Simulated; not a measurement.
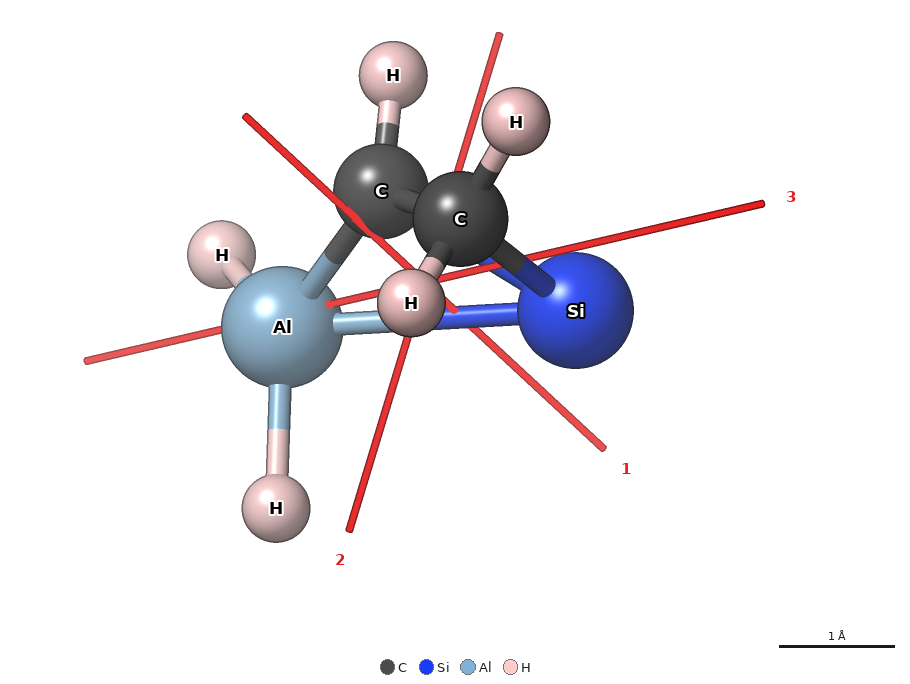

The three principal axes of inertia are drawn and numbered. Depth is shown by fading: the farther an atom, the more it takes the colour of the background. The computed structure is the end point of a PBE-D4/def2-SVP optimisation. No frequency run is at hand to confirm it as a minimum. Masses are those of the most abundant isotopes; constants are for the rigid equilibrium geometry.

### Which line is the a axis (least moment of inertia), which b and which c?

a is line 3, b is line 1, c is line 2; the moments are 58.0, 150, 186 u Å².

### What kind of rotor is it, and what are its rotational constants in MHz?

An asymmetric top (C1): A = 8710, B = 3362, C = 2716 MHz. Ray's parameter κ is −0.78, nearer the prolate limit.

Timing: the run behind this (9 atoms in its input) took 57 s of wall time on 2 threads of Arm Neoverse V2. The host was shared, so the time is rough. The program was a development build.
